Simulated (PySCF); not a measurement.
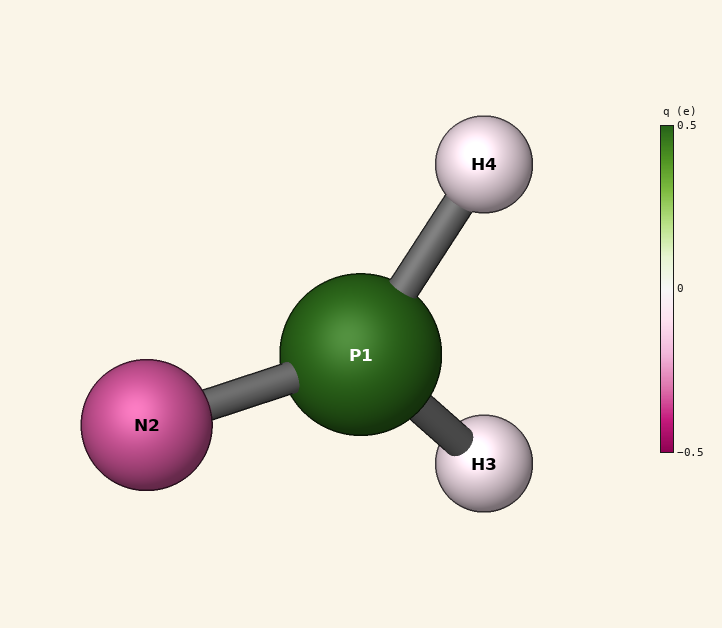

Atoms are coloured by their atomic polar tensor charges. The computed structure is the end point of a PBE0/def2-TZVP optimisation. Properties computed with RKS-based PBE0, P def2-TZVP, N def2-TZVP, H def2-TZVP; non-relativistic; density fitting (PySCF 2.14.0).

List the atomic polar tensor charges.

| atom | value (e) |
| --- | --- |
| P1 | 0.48 |
| N2 | −0.34 |
| H3 | −0.07 |
| H4 | −0.07 |

The PySCF run behind this (4 atoms in its input) took 36 s of wall time on 2 threads of Intel Xeon at 2.7 GHz. The host was shared, so the time is rough.
